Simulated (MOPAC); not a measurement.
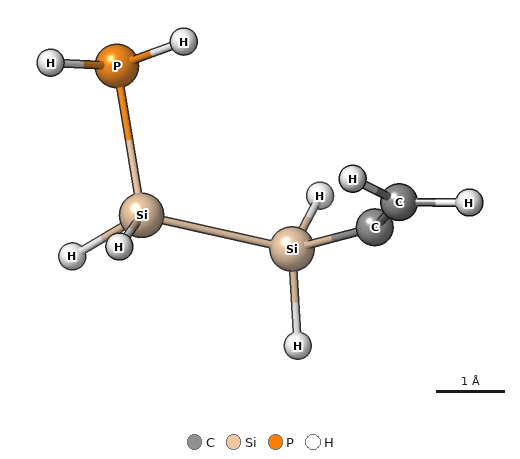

*The starting structure (ball-and-stick view, seen at a tilt).*

Bond lengths as drawn: C–C 1.30 Å, C–H 1.08 to 1.09 Å, C–Si 1.82 Å, H–P 1.38 Å, H–Si 1.47 Å, P–Si 2.24 Å and Si–Si 2.35 Å.

Run report: C₂H₈PSi₂, molecular dynamics (part 1 of 2)

The run: molecular dynamics of C₂H₈PSi₂, multiplicity 2. Method and program: PM7, ROHF, dispersion built in, COSMO solvent (MOPAC 23.2.5).

The geometry comes from this level: GFN2-xTB.

### Input file (run.py)
```python
from ase.calculators.mopac import MOPAC
import numpy as np
from ase import units
from ase.md.velocitydistribution import MaxwellBoltzmannDistribution, Stationary, ZeroRotation
from ase.md.verlet import VelocityVerlet
from ase.io import read

molecule = read("mol.xyz")
pm = MOPAC(label="job", method="PM7", task="1SCF GRADIENTS RHF PULAY OPEN(1,1) NSPA=92 PL ITRY=100 DAMP=0.5 EPS=80 RSOLV=1.3 AUX(PRECISION=6) THREADS=1 DOUBLET", charge=0)
molecule.calc = pm
MaxwellBoltzmannDistribution(molecule, temperature_K=300, rng=np.random.default_rng(937))
Stationary(molecule)
ZeroRotation(molecule)
dyn = VelocityVerlet(molecule, timestep=1.0 * units.fs, trajectory="opt.traj", logfile="-")
dyn.run(38)
e = molecule.get_potential_energy()
print("energy / eV: %.6f" % e)
print("dipole (e A):", molecule.get_dipole_moment().round(4))
print("final positions (A):")
for atom in molecule:
    print(f"{atom.symbol:2s} {atom.x:11.6f} {atom.y:11.6f} {atom.z:11.6f}")
```

### File mol.xyz
```
13

C     -2.036000    -0.308090     1.737960
C     -0.900860    -0.899460     1.539800
Si     0.609560    -1.261780     0.588750
Si     0.810530    -0.072130    -1.426830
P      1.546500     2.007340    -1.020880
H     -2.485590     0.407290     1.051000
H     -2.630690    -0.486130     2.627400
H      1.747050    -0.974690     1.471700
H      0.586910    -2.695620     0.278930
H      1.785960    -0.619430    -2.381390
H     -0.462310    -0.023510    -2.166580
H      0.929440     2.579620    -2.115520
H      0.499490     2.346580    -0.184340
```

Machine: 1 thread of Arm Neoverse N1, 16 GiB of memory available, shared host.

Launch command:
```bash
export ASE_MOPAC_COMMAND="mopac PREFIX.mop > /dev/null 2>&1"
python run.py
```

### The program's output
```
DeprecationWarning: Use thermalize_momenta
Time[ps]      Etot[eV]     Epot[eV]     Ekin[eV]    T[K]
0.0000           3.7189       3.3432       0.3757   223.6
0.0010           3.7052       3.2059       0.4992   297.1
0.0020           3.6716       2.8964       0.7752   461.3
0.0030           3.6728       2.7321       0.9408   559.8
0.0040           3.6683       2.7206       0.9477   564.0
0.0050           3.6693       2.7952       0.8741   520.2
0.0060           3.6692       2.8585       0.8107   482.4
0.0070           3.6754       2.8457       0.8298   493.8
0.0080           3.6838       2.7129       0.9710   577.8
0.0090           3.7011       2.4577       1.2433   739.9
0.0100           3.7060       2.1200       1.5859   943.8
0.0110           3.7432       1.8262       1.9171  1140.8
0.0120           3.7702       1.5165       2.2537  1341.2
0.0130           3.7939       1.2283       2.5656  1526.8
0.0140           3.8094       1.0613       2.7481  1635.4
0.0150           3.8512       1.0249       2.8263  1681.9
0.0160           3.8640       0.8691       2.9949  1782.3
0.0170           3.8502       0.5539       3.2963  1961.6
0.0180           3.8262       0.2363       3.5899  2136.4
0.0190           3.8047       0.0813       3.7233  2215.8
0.0200           3.7861       0.1332       3.6529  2173.8
0.0210           3.7632       0.3366       3.4266  2039.2
0.0220           3.7425       0.6862       3.0563  1818.8
0.0230           3.7520       1.1184       2.6336  1567.2
0.0240           3.7537       1.4187       2.3349  1389.5
0.0250           3.7502       1.5532       2.1970  1307.4
0.0260           3.7493       1.6434       2.1060  1253.3
0.0270           3.7675       1.8254       1.9421  1155.8
0.0280           3.7833       2.0481       1.7352  1032.6
0.0290           3.8021       2.2351       1.5671   932.6
0.0300           3.8136       2.2185       1.5952   949.3
0.0310           3.8089       1.8629       1.9461  1158.1
0.0320           3.7602       1.2579       2.5023  1489.1
0.0330           3.7459       0.7789       2.9670  1765.7
0.0340           3.7204       0.4832       3.2372  1926.5
0.0350           3.6945       0.3304       3.3641  2002.0
0.0360           3.6712       0.2622       3.4090  2028.7
0.0370           3.6376       0.2841       3.3535  1995.7
0.0380           3.6313       0.4127       3.2186  1915.4
energy / eV: 0.412698
dipole (e A): [-0.5705 -0.8105  1.3195]
final positions (A):
C    -1.902344   -0.231468    1.681048
C    -0.807133   -0.812745    1.173335
Si    0.586612   -1.433325    0.653416
Si    0.929625    0.242954   -1.172195
P     1.269509    1.834290   -1.194604
H    -2.307277    0.706627    1.291142
H    -2.503328   -0.622065    2.462510
H     1.804731   -1.168777    1.452374
H     0.521565   -2.627985   -0.218658
H     1.814817   -1.047915   -0.995118
H    -0.352569   -0.514289   -1.520294
H     2.083204    2.598127   -2.542613
H     2.032120    2.582257    0.138454
```

### Trajectory as extended XYZ (Å, eV, eV/Å), 39 frames, from step=0 to step=38
```
13
Properties=species:S:1:pos:R:3 step=0 time_fs=0.0 energy=3.34324
C    -2.0360   -0.3081    1.7380
C    -0.9009   -0.8995    1.5398
Si    0.6096   -1.2618    0.5887
Si    0.8105   -0.0721   -1.4268
P     1.5465    2.0073   -1.0209
H    -2.4856    0.4073    1.0510
H    -2.6307   -0.4861    2.6274
H     1.7470   -0.9747    1.4717
H     0.5869   -2.6956    0.2789
H     1.7860   -0.6194   -2.3814
H    -0.4623   -0.0235   -2.1666
H     0.9294    2.5796   -2.1155
H     0.4995    2.3466   -0.1843
13
Properties=species:S:1:pos:R:3 step=1 time_fs=1.0 energy=3.20593
C    -2.0362   -0.2973    1.7303
C    -0.9025   -0.9064    1.5466
Si    0.6125   -1.2628    0.5884
Si    0.8118   -0.0685   -1.4284
P     1.5449    2.0041   -1.0200
H    -2.5013    0.4214    1.0559
H    -2.6292   -0.5144    2.6451
H     1.7407   -0.9879    1.4715
H     0.5940   -2.6914    0.2870
H     1.7726   -0.6105   -2.3733
H    -0.4623   -0.0231   -2.1516
H     0.9185    2.5776   -2.1406
H     0.4897    2.3442   -0.1772
13
Properties=species:S:1:pos:R:3 step=2 time_fs=2.0 energy=2.89641
C    -2.0410   -0.2842    1.7238
C    -0.8985   -0.9157    1.5514
Si    0.6149   -1.2638    0.5881
Si    0.8137   -0.0638   -1.4290
P     1.5433    1.9991   -1.0196
H    -2.5169    0.4342    1.0628
H    -2.6264   -0.5402    2.6584
H     1.7357   -1.0011    1.4714
H     0.6018   -2.6881    0.2949
H     1.7620   -0.6052   -2.3667
H    -0.4636   -0.0230   -2.1362
H     0.9052    2.5912   -2.1902
H     0.4641    2.3537   -0.1445
13
Properties=species:S:1:pos:R:3 step=3 time_fs=3.0 energy=2.73209
C    -2.0470   -0.2713    1.7182
C    -0.8928   -0.9251    1.5548
Si    0.6168   -1.2650    0.5878
Si    0.8161   -0.0578   -1.4287
P     1.5414    1.9927   -1.0197
H    -2.5314    0.4454    1.0719
H    -2.6208   -0.5617    2.6637
H     1.7333   -1.0137    1.4721
H     0.6102   -2.6867    0.3021
H     1.7558   -0.6046   -2.3631
H    -0.4671   -0.0233   -2.1209
H     0.8936    2.6152   -2.2540
H     0.4292    2.3727   -0.0935
13
Properties=species:S:1:pos:R:3 step=4 time_fs=4.0 energy=2.72058
C    -2.0511   -0.2602    1.7133
C    -0.8884   -0.9329    1.5572
Si    0.6182   -1.2663    0.5876
Si    0.8191   -0.0505   -1.4273
P     1.5388    1.9850   -1.0205
H    -2.5443    0.4553    1.0828
H    -2.6118   -0.5776    2.6591
H     1.7342   -1.0255    1.4742
H     0.6191   -2.6879    0.3082
H     1.7546   -0.6088   -2.3635
H    -0.4732   -0.0241   -2.1059
H     0.8873    2.6442   -2.3205
H     0.3936    2.3977   -0.0341
13
Properties=species:S:1:pos:R:3 step=5 time_fs=5.0 energy=2.79523
C    -2.0528   -0.2516    1.7092
C    -0.8858   -0.9386    1.5585
Si    0.6190   -1.2677    0.5874
Si    0.8225   -0.0420   -1.4250
P     1.5352    1.9764   -1.0219
H    -2.5553    0.4640    1.0950
H    -2.5998   -0.5871    2.6447
H     1.7385   -1.0362    1.4777
H     0.6282   -2.6921    0.3130
H     1.7582   -0.6175   -2.3676
H    -0.4817   -0.0256   -2.0915
H     0.8892    2.6732   -2.3801
H     0.3651    2.4251    0.0247
13
Properties=species:S:1:pos:R:3 step=6 time_fs=6.0 energy=2.85855
C    -2.0517   -0.2458    1.7058
C    -0.8855   -0.9419    1.5588
Si    0.6194   -1.2692    0.5873
Si    0.8263   -0.0320   -1.4216
P     1.5303    1.9669   -1.0240
H    -2.5639    0.4723    1.1075
H    -2.5867   -0.5904    2.6228
H     1.7459   -1.0456    1.4822
H     0.6376   -2.6989    0.3162
H     1.7652   -0.6297   -2.3740
H    -0.4918   -0.0277   -2.0773
H     0.9009    2.6986   -2.4261
H     0.3490    2.4519    0.0758
13
Properties=species:S:1:pos:R:3 step=7 time_fs=7.0 energy=2.84565
C    -2.0474   -0.2428    1.7028
C    -0.8875   -0.9428    1.5580
Si    0.6194   -1.2708    0.5872
Si    0.8307   -0.0207   -1.4173
P     1.5241    1.9566   -1.0267
H    -2.5699    0.4804    1.1195
H    -2.5750   -0.5882    2.5970
H     1.7552   -1.0540    1.4872
H     0.6471   -2.7074    0.3180
H     1.7738   -0.6437   -2.3810
H    -0.5024   -0.0307   -2.0630
H     0.9227    2.7181   -2.4541
H     0.3485    2.4759    0.1144
13
Properties=species:S:1:pos:R:3 step=8 time_fs=8.0 energy=2.71286
C    -2.0400   -0.2425    1.7001
C    -0.8915   -0.9413    1.5561
Si    0.6189   -1.2726    0.5873
Si    0.8356   -0.0081   -1.4121
P     1.5165    1.9457   -1.0301
H    -2.5726    0.4886    1.1305
H    -2.5677   -0.5821    2.5721
H     1.7651   -1.0614    1.4915
H     0.6564   -2.7164    0.3185
H     1.7817   -0.6578   -2.3864
H    -0.5121   -0.0348   -2.0482
H     0.9543    2.7303   -2.4621
H     0.3650    2.4956    0.1375
13
Properties=species:S:1:pos:R:3 step=9 time_fs=9.0 energy=2.45772
C    -2.0298   -0.2445    1.6973
C    -0.8972   -0.9375    1.5528
Si    0.6182   -1.2745    0.5874
Si    0.8409    0.0058   -1.4062
P     1.5076    1.9340   -1.0341
H    -2.5714    0.4968    1.1400
H    -2.5674   -0.5736    2.5526
H     1.7742   -1.0680    1.4944
H     0.6653   -2.7247    0.3178
H     1.7871   -0.6701   -2.3883
H    -0.5196   -0.0399   -2.0325
H     0.9949    2.7347   -2.4496
H     0.3982    2.5101    0.1439
13
Properties=species:S:1:pos:R:3 step=10 time_fs=10.0 energy=2.12003
C    -2.0174   -0.2483    1.6944
C    -0.9036   -0.9321    1.5481
Si    0.6172   -1.2766    0.5877
Si    0.8467    0.0209   -1.3995
P     1.4975    1.9217   -1.0387
H    -2.5656    0.5047    1.1478
H    -2.5758   -0.5639    2.5413
H     1.7812   -1.0739    1.4951
H     0.6736   -2.7310    0.3161
H     1.7887   -0.6791   -2.3851
H    -0.5238   -0.0462   -2.0156
H     1.0430    2.7318   -2.4177
H     0.4471    2.5193    0.1333
13
Properties=species:S:1:pos:R:3 step=11 time_fs=11.0 energy=1.82619
C    -2.0061   -0.2518    1.6918
C    -0.9076   -0.9268    1.5416
Si    0.6159   -1.2788    0.5882
Si    0.8530    0.0372   -1.3922
P     1.4863    1.9086   -1.0438
H    -2.5547    0.5118    1.1540
H    -2.5928   -0.5537    2.5387
H     1.7852   -1.0794    1.4932
H     0.6810   -2.7344    0.3135
H     1.7858   -0.6838   -2.3761
H    -0.5241   -0.0539   -1.9974
H     1.0969    2.7232   -2.3692
H     0.5092    2.5237    0.1072
13
Properties=species:S:1:pos:R:3 step=12 time_fs=12.0 energy=1.51652
C    -1.9996   -0.2529    1.6899
C    -0.9057   -0.9240    1.5330
Si    0.6144   -1.2812    0.5888
Si    0.8596    0.0546   -1.3842
P     1.4743    1.8945   -1.0494
H    -2.5386    0.5182    1.1584
H    -2.6160   -0.5429    2.5428
H     1.7858   -1.0843    1.4888
H     0.6873   -2.7346    0.3099
H     1.7786   -0.6834   -2.3612
H    -0.5203   -0.0631   -1.9782
H     1.1546    2.7118   -2.3092
H     0.5811    2.5251    0.0690
13
Properties=species:S:1:pos:R:3 step=13 time_fs=13.0 energy=1.22828
C    -1.9984   -0.2513    1.6892
C    -0.8975   -0.9241    1.5221
Si    0.6126   -1.2837    0.5896
Si    0.8665    0.0730   -1.3755
P     1.4617    1.8794   -1.0553
H    -2.5178    0.5244    1.1605
H    -2.6421   -0.5311    2.5499
H     1.7832   -1.0886    1.4821
H     0.6923   -2.7318    0.3053
H     1.7678   -0.6780   -2.3412
H    -0.5127   -0.0740   -1.9580
H     1.2143    2.7025   -2.2452
H     0.6581    2.5264    0.0243
13
Properties=species:S:1:pos:R:3 step=14 time_fs=14.0 energy=1.06135
C    -2.0019   -0.2477    1.6898
C    -0.8841   -0.9263    1.5093
Si    0.6107   -1.2863    0.5905
Si    0.8738    0.0925   -1.3662
P     1.4487    1.8628   -1.0616
H    -2.4933    0.5317    1.1595
H    -2.6671   -0.5182    2.5561
H     1.7783   -1.0924    1.4740
H     0.6960   -2.7266    0.2994
H     1.7550   -0.6682   -2.3171
H    -0.5021   -0.0871   -1.9373
H     1.2746    2.7012   -2.1867
H     0.7349    2.5320   -0.0185
13
Properties=species:S:1:pos:R:3 step=15 time_fs=15.0 energy=1.02489
C    -2.0056   -0.2450    1.6914
C    -0.8702   -0.9281    1.4955
Si    0.6085   -1.2889    0.5916
Si    0.8812    0.1129   -1.3563
P     1.4356    1.8446   -1.0681
H    -2.4665    0.5414    1.1544
H    -2.6874   -0.5039    2.5583
H     1.7721   -1.0954    1.4655
H     0.6984   -2.7201    0.2917
H     1.7420   -0.6553   -2.2909
H    -0.4895   -0.1027   -1.9166
H     1.3354    2.7139   -2.1426
H     0.8063    2.5473   -0.0497
13
Properties=species:S:1:pos:R:3 step=16 time_fs=16.0 energy=0.86913
C    -2.0074   -0.2443    1.6938
C    -0.8581   -0.9281    1.4811
Si    0.6062   -1.2915    0.5927
Si    0.8887    0.1343   -1.3456
P     1.4224    1.8245   -1.0750
H    -2.4380    0.5544    1.1448
H    -2.7009   -0.4885    2.5542
H     1.7661   -1.0974    1.4576
H     0.6995   -2.7136    0.2817
H     1.7310   -0.6411   -2.2643
H    -0.4761   -0.1215   -1.8961
H     1.3980    2.7441   -2.1185
H     0.8692    2.5765   -0.0614
13
Properties=species:S:1:pos:R:3 step=17 time_fs=17.0 energy=0.55387
C    -2.0069   -0.2460    1.6966
C    -0.8486   -0.9261    1.4666
Si    0.6037   -1.2942    0.5939
Si    0.8962    0.1567   -1.3344
P     1.4092    1.8026   -1.0822
H    -2.4083    0.5702    1.1311
H    -2.7065   -0.4726    2.5436
H     1.7617   -1.0983    1.4511
H     0.6995   -2.7081    0.2688
H     1.7241   -0.6276   -2.2393
H    -0.4628   -0.1439   -1.8760
H     1.4636    2.7900   -2.1137
H     0.9241    2.6207   -0.0510
```

Time and hardware: the MOPAC run behind this (13 atoms in its input) took 11 s of wall time on one thread of Arm Neoverse N1. The machine was shared, so the time is rough.
